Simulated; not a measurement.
# CH3AlF2···H2: what the fields show

```yaml
atoms:
  - { symbol: Al, position_ang: [0.0293, -0.2857, 0.0511] }
  - { symbol: F, position_ang: [0.0014, -0.6658, 1.6833] }
  - { symbol: C, position_ang: [1.7017, -0.0400, -0.9271] }
  - { symbol: H, position_ang: [2.1403, -1.0151, -1.2090] }
  - { symbol: H, position_ang: [1.5460, 0.5363, -1.8559] }
  - { symbol: H, position_ang: [2.4471, 0.4895, -0.3074] }
  - { symbol: F, position_ang: [-1.4625, -0.2260, -0.7062] }
  - { symbol: H, position_ang: [0.0362, 2.3258, 0.7174] }
  - { symbol: H, position_ang: [0.0294, 1.9638, 1.3742] }
```

These are results of an electronic-structure code, RKS revPBE-D4/6-31G*, not measurements.

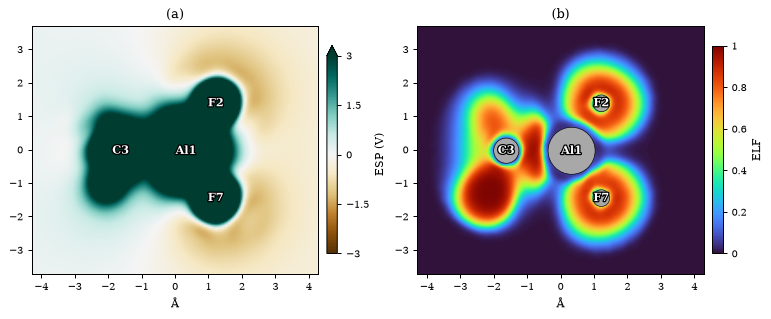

Figure 1. (a) electrostatic potential; (b) ELF on the plane of atoms F2, Al1 and C3. Grey discs cover the atomic cores in the ELF map.

Question: Interpret the plot.

Answer: Atoms in the plane: Al, F and C. Al–F (1.67 Å): the ELF peaks at about 0.85 in the valence shell of F, 0.6 Å from its nucleus, and is about 0.30 at the midpoint. C–Al (1.95 Å): the ELF peaks at about 0.95 between the atoms, as expected for a shared but strongly polarised pair. The ELF also peaks beside F7 and F2, away from the bonds: lone-pair regions. Outside the dense part of the complex the potential is most negative (−1.4 V) near F7.

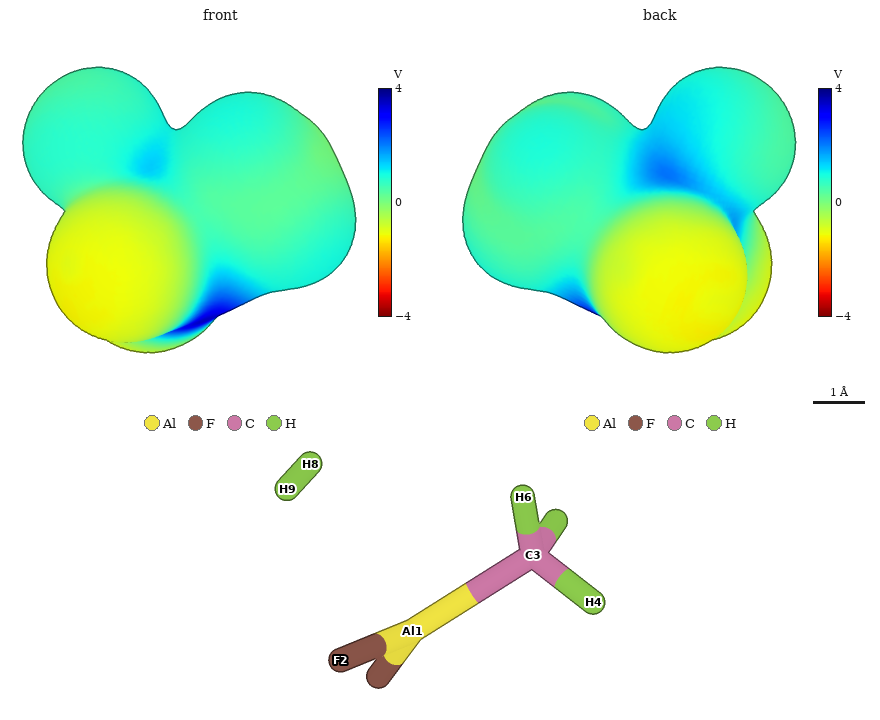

Figure 2. The molecular electrostatic potential painted on the density surface at 0.002 e/bohr³, seen from the front and from behind; red is negative and blue positive. The bare structure is drawn below in the same view.

Question: Which sites attract a positive test charge, and which a negative one?

Answer: A positive charge is drawn to the negative regions and a negative charge to the positive ones. The most negative region (about −1.2 V) lies over F2 and F7, the most positive (about +3.3 V) over Al1.

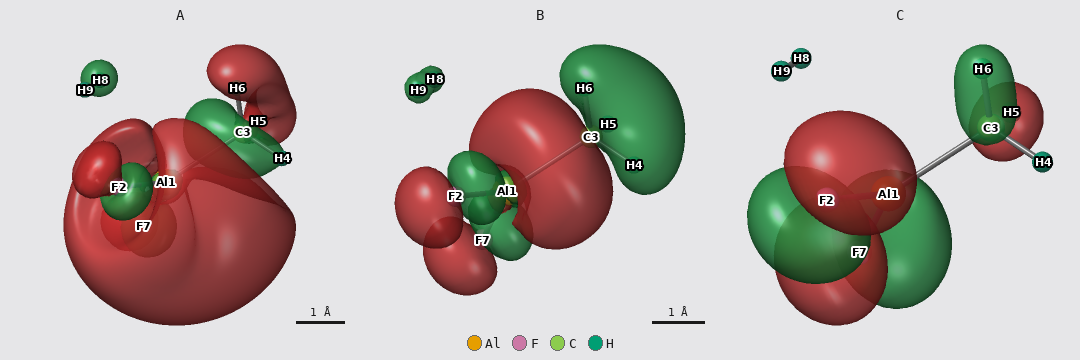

Figure 3. Three frontier orbitals at ±0.06 Å⁻³ᐟ² (green and red are the two phases), in no order.

Question: Order the three orbitals by energy and name them.

Answer: C is the HOMO−1 (−8.38 eV). Its weight (Hirshfeld) is mainly on F2 (about 45 %) and F7 (about 45 %); largely a combination of lone pairs on F2 and F7. B is the HOMO (−7.48 eV). Its weight (Hirshfeld) is mainly on C3 (about 45 %), Al1 (about 20 %), F7 (about 10 %) and F2 (about 10 %). A is the LUMO (−0.79 eV). Its weight (Hirshfeld) is mainly on Al1 (about 60 %), C3 (about 15 %), F7 (about 10 %) and F2 (about 10 %).

Question: What is the HOMO–LUMO gap?

Answer: 6.69 eV between the orbital energies.

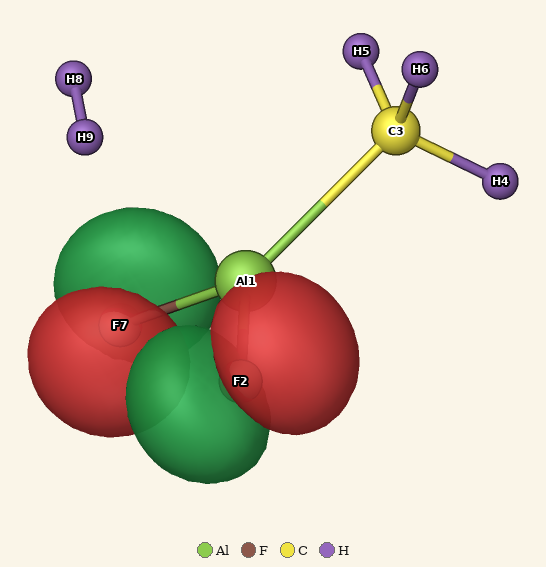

Figure 4. The HOMO−1 at ±0.15 Å⁻³ᐟ² (green and red are the two phases), seen at a tilt.

Question: Where does this orbital lie, and at what energy?

Answer: By Hirshfeld shares it lies mainly on F2 (about 45 %) and F7 (about 45 %); largely a combination of lone pairs on F2 and F7. Its energy is −8.38 eV.

Run time: the revPBE-D4/6-31G* relaxation behind this (9 atoms in its input) took 36 s (wall time) on one thread of Intel Xeon 6975P-C (Granite Rapids), with a peak memory of 0.17 GiB. Launch command: `dft run input.yaml --threads 1 --pin off --max-ram 2048MiB --backend cpu --events-out ev --progress --plain --runs-dir out`. The host was shared, so the time is rough. The program was a development build.
